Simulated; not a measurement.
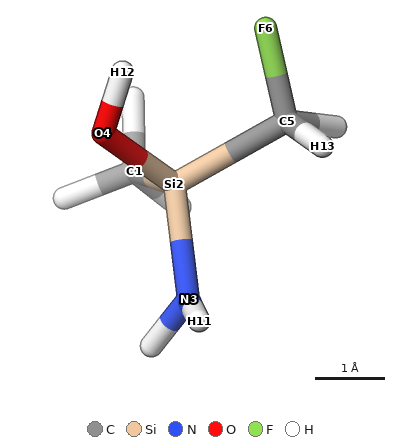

The input geometry (stick view, seen at a tilt; atoms are numbered from 1 in the order of the input). Bond lengths as drawn: C–F 1.40 Å, C–H 1.10 to 1.11 Å, C–Si 1.87 to 1.90 Å, H–N 1.01 Å, H–O 0.96 Å, N–Si 1.72 Å and O–Si 1.67 Å.

**Nudged elastic band of C2H8FNOSi**

C2H8FNOSi, SMILES C[Si](N)(O)CF, computed with RKS PBE0-D4/def2-SVP.

It belongs to a series of runs on one base structure; here: band between the two ends. Figures and captions count atoms from 1; the log counts them from 0 in places.

The program's output
```
Engine: dft, x86_64-unknown-linux-gnu
Functional definition: PBE0
  parameter a = 0.25
  parameter kappa = 0.804
  parameter beta = 0.06672455060314922
  exchange = (1 - a)*pbe_x(kappa = kappa, mu = beta*pi^2/3) + a*exact_x
  correlation = pbe_c(beta = beta)
1376 factors; integrals over basis functions are off by at most 4.1e-4 eV
mean field evaluation 1: about -16305.6095 eV, gradient 7.6e1 eV
mean field evaluation 2: about -16300.1869 eV, gradient 9.0e1 eV
mean field evaluation 4: about -16316.8754 eV, gradient 2.7e0 eV
mean field evaluation 8: about -16316.9125 eV, gradient 5.9e-2 eV
mean field evaluation 16: about -16316.9125 eV, gradient 1.6e-5 eV
mean field -16316.91247874 eV, -599.6354735930 hartree, gradient 1.6e-5 eV, S^2 0.000000; 0 other end points of the search recorded, 0 dependent functions left out
the calculation of the forces begins
reference -16316.91250645 eV, -599.6354746114 hartree; 29, 29 occupied and 99, 99 virtual orbitals, 1376 factors
1376 factors; integrals over basis functions are off by at most 8.9e-4 eV
mean field evaluation 32: about -16316.9125 eV, gradient 1.6e-5 eV
mean field -16316.91254219 eV, -599.6354759249 hartree, gradient 1.6e-5 eV, S^2 0.000000; 0 other end points of the search recorded, 0 dependent functions left out
[... from here on the field's lines of each further geometry are left out, up to the last ...]
NEB iter   1: max|band force component| = 1.019e1 eV/Å  barrier→ = 2.5983 eV  barrier← = 2.5983 eV  Δτ_max = 0.1990 Å  (181 SCF iters)
NEB iter   2: max|band force component| = 1.538e0 eV/Å  barrier→ = 0.2191 eV  barrier← = 0.2191 eV  Δτ_max = 0.1630 Å  (139 SCF iters)
NEB iter   3: max|band force component| = 5.680e-1 eV/Å  barrier→ = 0.1138 eV  barrier← = 0.1138 eV  Δτ_max = 0.0735 Å  (140 SCF iters)
NEB iter   4: max|band force component| = 4.001e-1 eV/Å  barrier→ = 0.0881 eV  barrier← = 0.0881 eV  CI = image 3  Δτ_max = 0.1044 Å  (142 SCF iters)
NEB iter   5: max|band force component| = 2.712e-1 eV/Å  barrier→ = 0.0747 eV  barrier← = 0.0747 eV  CI = image 3  Δτ_max = 0.0940 Å  (142 SCF iters)
NEB iter   6: max|band force component| = 1.600e-1 eV/Å  barrier→ = 0.0703 eV  barrier← = 0.0704 eV  CI = image 3  Δτ_max = 0.0723 Å  (141 SCF iters)
NEB iter   7: max|band force component| = 9.240e-2 eV/Å  barrier→ = 0.0671 eV  barrier← = 0.0671 eV  CI = image 3  Δτ_max = 0.0778 Å  (141 SCF iters)
NEB iter   8: max|band force component| = 9.191e-2 eV/Å  barrier→ = 0.0636 eV  barrier← = 0.0636 eV  CI = image 3  Δτ_max = 0.0387 Å  (141 SCF iters)
NEB iter   9: max|band force component| = 6.308e-2 eV/Å  barrier→ = 0.0620 eV  barrier← = 0.0621 eV  CI = image 3  Δτ_max = 0.0774 Å  (140 SCF iters)
NEB iter  10: max|band force component| = 6.982e-2 eV/Å  barrier→ = 0.0603 eV  barrier← = 0.0603 eV  CI = image 3  Δτ_max = 0.0388 Å  (140 SCF iters)
the calculation of the forces begins
reference -16316.89842502 eV, -599.6349571286 hartree; 29, 29 occupied and 99, 99 virtual orbitals, 1376 factors
1376 factors; integrals over basis functions are off by at most 5.1e-4 eV
mean field evaluation 544: about -16316.8534 eV, gradient 3.0e-4 eV
mean field -16316.85344207 eV, -599.6333040356 hartree, gradient 1.1e-5 eV, S^2 0.000000; 1 other end points of the search recorded, 0 dependent functions left out
the calculation of the forces begins
reference -16316.85346931 eV, -599.6333050367 hartree; 29, 29 occupied and 99, 99 virtual orbitals, 1376 factors
NEB iter  11: max|band force component| = 3.537e-2 eV/Å  barrier→ = 0.0597 eV  barrier← = 0.0598 eV  CI = image 3  Δτ_max = 0.0000 Å  (280 SCF iters)
```

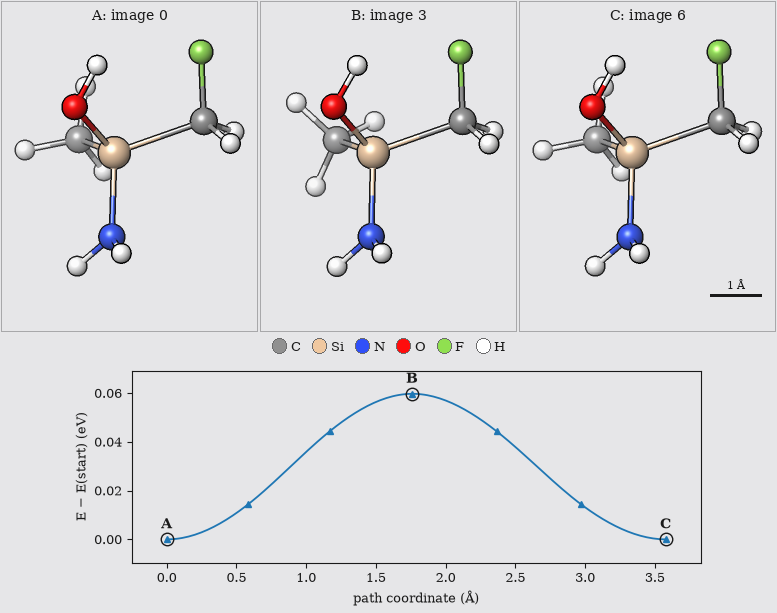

Images of the last band (counted from 0; ball-and-stick, seen at a tilt) above the energy along the path; the line is a cubic interpolation that uses the forces. The highest image is number 3, 0.060 eV above the start and 0.060 eV above the end (the climbing image); start and end have the same energy. The path is 3.58 Å long. The band converged in 11 iterations.

```
Total energy: -16317.10527599 eV, -599.6425587613 hartree
Atom 0 at    -0.448407    -1.602291     0.613878 Å, force     0.008772    -0.001707     0.001481 eV/Å
Atom 1 at     0.328557    -0.012289    -0.002479 Å, force     0.025043     0.007892     0.016476 eV/Å
Atom 2 at     0.984332    -0.298580    -1.564573 Å, force    -0.019712    -0.011346    -0.006696 eV/Å
Atom 3 at     1.471803     0.581327     1.067386 Å, force    -0.024368    -0.012941    -0.003068 eV/Å
Atom 4 at    -0.920396     1.416528    -0.098138 Å, force    -0.005509     0.003254    -0.013194 eV/Å
Atom 5 at    -1.052786     1.952400     1.184722 Å, force    -0.000847     0.005444     0.002262 eV/Å
Atom 6 at    -0.036797    -1.857023     1.602173 Å, force    -0.001574    -0.002097     0.001822 eV/Å
Atom 7 at    -0.253291    -2.449810    -0.061228 Å, force     0.000250     0.001972    -0.001892 eV/Å
Atom 8 at    -1.539914    -1.505365     0.719243 Å, force    -0.000257     0.002478     0.000201 eV/Å
Atom 9 at     1.257084    -1.236240    -1.833043 Å, force     0.009781     0.001101    -0.003827 eV/Å
Atom 10 at     1.577078     0.391700    -2.011554 Å, force     0.002361     0.004349     0.001245 eV/Å
Atom 11 at     1.102730     1.262471     1.642614 Å, force     0.007199     0.000179     0.001848 eV/Å
Atom 12 at    -0.564776     2.217288    -0.772032 Å, force    -0.001121     0.000091     0.000516 eV/Å
Atom 13 at    -1.918115     1.110784    -0.458170 Å, force    -0.000017     0.001332     0.002825 eV/Å
Dipole moment:    -0.019205    -0.149066    -0.360254 e Å
this run last wrote the band of iteration 11 to [file]
```

The last band as extended XYZ (Å, eV, eV/Å)
```
14
Properties=species:S:1:pos:R:3:forces:R:3 image=0 energy=-16317.16497
C    -0.4509   -1.5800    0.6183    0.0023   0.0018  -0.0014
Si    0.3350   -0.0031    0.0063   -0.0134  -0.0043   0.0032
N     1.0732   -0.3134   -1.5145   -0.0020  -0.0024  -0.0108
O     1.4138    0.6256    1.1187    0.0149  -0.0074   0.0047
C    -0.9475    1.3870   -0.1719    0.0095  -0.0031  -0.0059
F    -1.1607    1.9247    1.1000   -0.0023  -0.0012  -0.0051
H     0.3127   -2.3317    0.8728   -0.0017  -0.0007  -0.0008
H    -1.1303   -2.0140   -0.1318    0.0010  -0.0014  -0.0016
H    -1.0346   -1.3791    1.5302    0.0013   0.0008  -0.0007
H     1.3820   -1.2524   -1.7374    0.0007   0.0028   0.0010
H     1.6898    0.3743   -1.9329    0.0005  -0.0021   0.0002
H     1.0036    1.2920    1.6822   -0.0030   0.0141   0.0121
H    -0.5834    2.1947   -0.8327   -0.0049  -0.0006   0.0011
H    -1.9154    1.0464   -0.5785   -0.0028   0.0038   0.0041
14
Properties=species:S:1:pos:R:3:forces:R:3 image=1 energy=-16317.15048
C    -0.4472   -1.5842    0.6164   -0.0047  -0.0015  -0.0007
Si    0.3334   -0.0040   -0.0004    0.0037  -0.0225   0.0055
N     1.0454   -0.3095   -1.5345   -0.0074   0.0053  -0.0095
O     1.4364    0.6097    1.0975   -0.0090   0.0121   0.0048
C    -0.9412    1.3973   -0.1443    0.0092   0.0095  -0.0030
F    -1.1339    1.9159    1.1391   -0.0053  -0.0029  -0.0008
H     0.2884   -2.1907    1.1670    0.0107  -0.0092  -0.0202
H    -0.8552   -2.1911   -0.2066   -0.0255   0.0112   0.0005
H    -1.2719   -1.3560    1.3095    0.0118   0.0017   0.0213
H     1.3138   -1.2534   -1.7860    0.0079  -0.0018   0.0065
H     1.6712    0.3670   -1.9568    0.0061   0.0026   0.0025
H     1.0456    1.2837    1.6662   -0.0005   0.0027   0.0030
H    -0.5795    2.2135   -0.7955   -0.0022   0.0008  -0.0056
H    -1.9180    1.0727   -0.5427    0.0051  -0.0081  -0.0042
14
Properties=species:S:1:pos:R:3:forces:R:3 image=2 energy=-16317.12046
C    -0.4467   -1.5956    0.6148   -0.0005  -0.0027   0.0076
Si    0.3306   -0.0080    0.0001   -0.0053  -0.0192  -0.0034
N     1.0202   -0.3048   -1.5454   -0.0125   0.0011  -0.0133
O     1.4481    0.5964    1.0890   -0.0151   0.0096   0.0075
C    -0.9311    1.4080   -0.1244    0.0186   0.0119  -0.0056
F    -1.0936    1.9377    1.1584   -0.0087  -0.0028  -0.0016
H     0.1679   -2.0265    1.4197    0.0162  -0.0152  -0.0110
H    -0.5492   -2.3476   -0.1824   -0.0236   0.0095  -0.0133
H    -1.4497   -1.4083    1.0285    0.0058   0.0057   0.0259
H     1.2835   -1.2460   -1.8105    0.0112  -0.0025   0.0057
H     1.6296    0.3774   -1.9820    0.0084   0.0058   0.0040
H     1.0665    1.2788    1.6541    0.0042   0.0049   0.0051
H    -0.5701    2.2152   -0.7872   -0.0036   0.0014  -0.0058
H    -1.9190    1.0943   -0.5039    0.0048  -0.0076  -0.0018
14
Properties=species:S:1:pos:R:3:forces:R:3 image=3 energy=-16317.10525
C    -0.4484   -1.6023    0.6139    0.0088  -0.0017   0.0015
Si    0.3286   -0.0123   -0.0025    0.0250   0.0079   0.0165
N     0.9843   -0.2986   -1.5646   -0.0197  -0.0113  -0.0067
O     1.4718    0.5813    1.0674   -0.0244  -0.0129  -0.0031
C    -0.9204    1.4165   -0.0981   -0.0055   0.0033  -0.0132
F    -1.0528    1.9524    1.1847   -0.0008   0.0054   0.0023
H    -0.0368   -1.8570    1.6022   -0.0016  -0.0021   0.0018
H    -0.2533   -2.4498   -0.0612    0.0003   0.0020  -0.0019
H    -1.5399   -1.5054    0.7192   -0.0003   0.0025   0.0002
H     1.2571   -1.2362   -1.8330    0.0098   0.0011  -0.0038
H     1.5771    0.3917   -2.0116    0.0024   0.0043   0.0012
H     1.1027    1.2625    1.6426    0.0072   0.0002   0.0018
H    -0.5648    2.2173   -0.7720   -0.0011   0.0001   0.0005
H    -1.9181    1.1108   -0.4582    0.0000   0.0013   0.0028
14
Properties=species:S:1:pos:R:3:forces:R:3 image=4 energy=-16317.12061
C    -0.4510   -1.6019    0.6120    0.0130   0.0008   0.0028
Si    0.3302   -0.0157   -0.0017   -0.0001   0.0350  -0.0089
N     0.9664   -0.2963   -1.5737   -0.0125  -0.0250   0.0087
O     1.4831    0.5715    1.0606   -0.0201  -0.0150   0.0017
C    -0.9160    1.4171   -0.0879   -0.0043  -0.0055   0.0002
F    -1.0240    1.9676    1.1906    0.0009   0.0147   0.0130
H    -0.3287   -1.6834    1.7027   -0.0176   0.0120   0.0028
H     0.0189   -2.4894    0.1602    0.0191  -0.0074   0.0163
H    -1.5278   -1.6415    0.3871    0.0046  -0.0039  -0.0293
H     1.2600   -1.2304   -1.8335    0.0060   0.0015  -0.0128
H     1.5507    0.4008   -2.0218   -0.0061   0.0010  -0.0018
H     1.1157    1.2517    1.6385    0.0175  -0.0051   0.0015
H    -0.5695    2.2090   -0.7770    0.0021  -0.0035   0.0024
H    -1.9209    1.1118   -0.4273   -0.0025   0.0005   0.0035
14
Properties=species:S:1:pos:R:3:forces:R:3 image=5 energy=-16317.15060
C    -0.4518   -1.5960    0.6076    0.0036   0.0032  -0.0010
Si    0.3311   -0.0155   -0.0049    0.0027   0.0298  -0.0046
N     0.9590   -0.2985   -1.5801   -0.0100  -0.0136   0.0045
O     1.4905    0.5617    1.0543    0.0006  -0.0127   0.0066
C    -0.9156    1.4173   -0.0786   -0.0092  -0.0096  -0.0023
F    -1.0094    1.9700    1.2002    0.0049   0.0039   0.0056
H    -0.6551   -1.5256    1.6871   -0.0188   0.0126  -0.0045
H     0.2141   -2.4599    0.4540    0.0129   0.0003   0.0200
H    -1.4032   -1.8032    0.0938    0.0112  -0.0106  -0.0220
H     1.2546   -1.2328   -1.8375    0.0010  -0.0002  -0.0076
H     1.5445    0.3973   -2.0288   -0.0047   0.0003  -0.0016
H     1.1315    1.2390    1.6406    0.0093  -0.0041  -0.0012
H    -0.5791    2.2082   -0.7738    0.0021  -0.0037   0.0039
H    -1.9239    1.1090   -0.4050   -0.0058   0.0044   0.0041
14
Properties=species:S:1:pos:R:3:forces:R:3 image=6 energy=-16317.16501
C    -0.4507   -1.5849    0.6061    0.0049   0.0072  -0.0007
Si    0.3349   -0.0117   -0.0153   -0.0026   0.0039  -0.0076
N     0.9562   -0.2985   -1.5927    0.0000  -0.0036  -0.0016
O     1.5060    0.5571    1.0351   -0.0061   0.0045   0.0091
C    -0.9194    1.4143   -0.0687    0.0031   0.0000  -0.0060
F    -1.0267    1.9285    1.2258    0.0044  -0.0016  -0.0020
H    -0.9661   -1.3947    1.5602   -0.0028  -0.0021   0.0056
H     0.3066   -2.3634    0.7878    0.0025  -0.0040   0.0013
H    -1.1905   -1.9790   -0.1079   -0.0009  -0.0008  -0.0020
H     1.2252   -1.2388   -1.8582   -0.0009   0.0096   0.0007
H     1.5621    0.3842   -2.0347   -0.0032  -0.0052   0.0030
H     1.1574    1.2237    1.6394    0.0029  -0.0054  -0.0038
H    -0.5849    2.2277   -0.7382   -0.0012  -0.0029   0.0041
H    -1.9230    1.1064   -0.4098    0.0000   0.0007   0.0001
```

This output came from the following input.

Input
```yaml
crystal:
  periodic: [false, false, false]
  atoms:
    - { symbol: C, position_ang: [-0.45091, -1.580025, 0.618284] }
    - { symbol: Si, position_ang: [0.334956, -0.003104, 0.006268] }
    - { symbol: "N", position_ang: [1.073154, -0.313437, -1.514541] }
    - { symbol: O, position_ang: [1.413837, 0.625591, 1.118733] }
    - { symbol: C, position_ang: [-0.947504, 1.387023, -0.171859] }
    - { symbol: F, position_ang: [-1.160689, 1.924667, 1.099982] }
    - { symbol: H, position_ang: [0.312715, -2.331726, 0.872819] }
    - { symbol: H, position_ang: [-1.130262, -2.013986, -0.131783] }
    - { symbol: H, position_ang: [-1.034629, -1.379125, 1.530202] }
    - { symbol: H, position_ang: [1.381967, -1.252421, -1.737376] }
    - { symbol: H, position_ang: [1.689758, 0.374301, -1.932894] }
    - { symbol: H, position_ang: [1.003583, 1.292035, 1.682237] }
    - { symbol: H, position_ang: [-0.583438, 2.194676, -0.832743] }
    - { symbol: H, position_ang: [-1.915437, 1.046431, -0.578529] }
basis:
  gaussian: { orbitals: def2-SVP }
hamiltonian:
  xc: pbe0
  dispersion: d4
neb:
  order_check: false
  images: 5
  f_tol: 0.05
  max_iterations: 60
  final_atoms:
    - { symbol: C, position_ang: [-0.45071686, -1.58494741, 0.6060513] }
    - { symbol: Si, position_ang: [0.33492526, -0.01174941, -0.01532522] }
    - { symbol: "N", position_ang: [0.95619986, -0.29845129, -1.59274695] }
    - { symbol: O, position_ang: [1.50597987, 0.55714762, 1.03510358] }
    - { symbol: C, position_ang: [-0.91944715, 1.41433087, -0.06866078] }
    - { symbol: F, position_ang: [-1.02672211, 1.92852881, 1.2258472] }
    - { symbol: H, position_ang: [-0.96606429, -1.39467611, 1.56023396] }
    - { symbol: H, position_ang: [0.30662676, -2.36337963, 0.78780305] }
    - { symbol: H, position_ang: [-1.19047677, -1.97901788, -0.10794703] }
    - { symbol: H, position_ang: [1.22521518, -1.23883287, -1.85818144] }
    - { symbol: H, position_ang: [1.56210871, 0.38421131, -2.03474773] }
    - { symbol: H, position_ang: [1.15738223, 1.22365451, 1.63935564] }
    - { symbol: H, position_ang: [-0.58488886, 2.2277198, -0.73816898] }
    - { symbol: H, position_ang: [-1.92302082, 1.10636169, -0.40981661] }
  initial_path:
    images:
      - { positions_ang: [[-0.45091, -1.580025, 0.618284], [0.334956, -0.003104, 0.006268], [1.073154, -0.313437, -1.514541], [1.413837, 0.625591, 1.118733], [-0.947504, 1.387023, -0.171859], [-1.160689, 1.924667, 1.099982], [0.312715, -2.331726, 0.872819], [-1.130262, -2.013986, -0.131783], [-1.034629, -1.379125, 1.530202], [1.381967, -1.252421, -1.737376], [1.689758, 0.374301, -1.932894], [1.003583, 1.292035, 1.682237], [-0.583438, 2.194676, -0.832743], [-1.915437, 1.046431, -0.578529]] }
      - { positions_ang: [[-0.45832129, -1.56410285, 0.63909727], [0.30224839, 0.0100225, -0.01989815], [0.98850576, -0.31914374, -1.55329742], [1.51681344, 0.57339471, 0.97716368], [-0.96596603, 1.39850084, -0.15903316], [-1.19420791, 1.89456002, 1.12174147], [0.09951921, -2.07993822, 1.15328879], [-0.75147555, -2.13347433, -0.03087669], [-1.22128728, -1.4429852, 1.16033032], [1.42225324, -1.20651046, -1.65703009], [1.60560407, 0.39667097, -1.91934177], [1.18935552, 1.13038212, 1.66280995], [-0.61186606, 2.23893808, -0.77704136], [-1.93407452, 1.07458555, -0.56911284]] }
      - { positions_ang: [[-0.46573258, -1.54818071, 0.65991053], [0.26954078, 0.023149, -0.0460643], [0.90385752, -0.32485048, -1.59205385], [1.61978989, 0.52119843, 0.83559435], [-0.98442805, 1.40997867, -0.14620732], [-1.22772682, 1.86445304, 1.14350094], [-0.11367657, -1.82815044, 1.43375859], [-0.3726891, -2.25296265, 0.07002962], [-1.40794555, -1.50684539, 0.79045864], [1.46253947, -1.16059991, -1.57668418], [1.52145015, 0.41904094, -1.90578953], [1.37512804, 0.96872924, 1.64338291], [-0.64029412, 2.28320016, -0.72133972], [-1.95271204, 1.10274011, -0.55969668]] }
      - { positions_ang: [[-0.47314388, -1.53225856, 0.6807238], [0.23683316, 0.0362755, -0.07223044], [0.81920929, -0.33055722, -1.63081027], [1.72276633, 0.46900214, 0.69402503], [-1.00289008, 1.42145651, -0.13338149], [-1.26124572, 1.83434606, 1.16526041], [-0.32687236, -1.57636266, 1.71422838], [0.00609735, -2.37245098, 0.17093594], [-1.59460383, -1.57070559, 0.42058696], [1.50282571, -1.11468937, -1.49633827], [1.43729622, 0.44141091, -1.8922373], [1.56090056, 0.80707636, 1.62395586], [-0.66872218, 2.32746224, -0.66563808], [-1.97134956, 1.13089466, -0.55028052]] }
      - { positions_ang: [[-0.4656682, -1.54982151, 0.65583297], [0.26953053, 0.0202672, -0.05326204], [0.86487281, -0.31985524, -1.6181225], [1.65050418, 0.49838397, 0.80771788], [-0.97507577, 1.4190813, -0.11180792], [-1.18307119, 1.86574031, 1.18545601], [-0.53993634, -1.51580048, 1.66289691], [0.10627382, -2.3694272, 0.37655831], [-1.45989481, -1.70680969, 0.24440897], [1.41028886, -1.15607054, -1.61695266], [1.47890038, 0.42234438, -1.93974078], [1.42639445, 0.94593574, 1.62908912], [-0.64077774, 2.29421476, -0.68981505], [-1.95523998, 1.122717, -0.50345922]] }
      - { positions_ang: [[-0.45819253, -1.56738446, 0.63094213], [0.3022279, 0.00425889, -0.03429363], [0.91053634, -0.30915327, -1.60543472], [1.57824203, 0.52776579, 0.92141073], [-0.94726146, 1.41670608, -0.09023435], [-1.10489665, 1.89713456, 1.20565161], [-0.75300032, -1.4552383, 1.61156543], [0.20645029, -2.36640342, 0.58218068], [-1.32518579, -1.84291378, 0.06823097], [1.31775202, -1.19745171, -1.73756705], [1.52050454, 0.40327784, -1.98724425], [1.29188834, 1.08479512, 1.63422238], [-0.6128333, 2.26096728, -0.71399202], [-1.9391304, 1.11453935, -0.45663791]] }
      - { positions_ang: [[-0.45071686, -1.58494741, 0.6060513], [0.33492526, -0.01174941, -0.01532522], [0.95619986, -0.29845129, -1.59274695], [1.50597987, 0.55714762, 1.03510358], [-0.91944715, 1.41433087, -0.06866078], [-1.02672211, 1.92852881, 1.2258472], [-0.96606429, -1.39467611, 1.56023396], [0.30662676, -2.36337963, 0.78780305], [-1.19047677, -1.97901788, -0.10794703], [1.22521518, -1.23883287, -1.85818144], [1.56210871, 0.38421131, -2.03474773], [1.15738223, 1.22365451, 1.63935564], [-0.58488886, 2.2277198, -0.73816898], [-1.92302082, 1.10636169, -0.40981661]] }
```

Run as:
```bash
dft run input.yaml --threads 2 --pin off --max-ram 3072MiB --backend cpu --events-out ev --progress --plain --runs-dir out
```

Summary

| quantity | value |
| --- | --- |
| outcome | converged |
| highest image above the start | 0.060 eV |
| highest image above the end | 0.060 eV |
| hardware | 2 threads of Intel Xeon (Granite Rapids), 16 GiB of memory available, shared host |
| wall time | 2.3 min (CPU time 4.5 min) |
| peak memory | 0.35 GiB |

Whether the highest image is a saddle point, and of what order, was not checked.
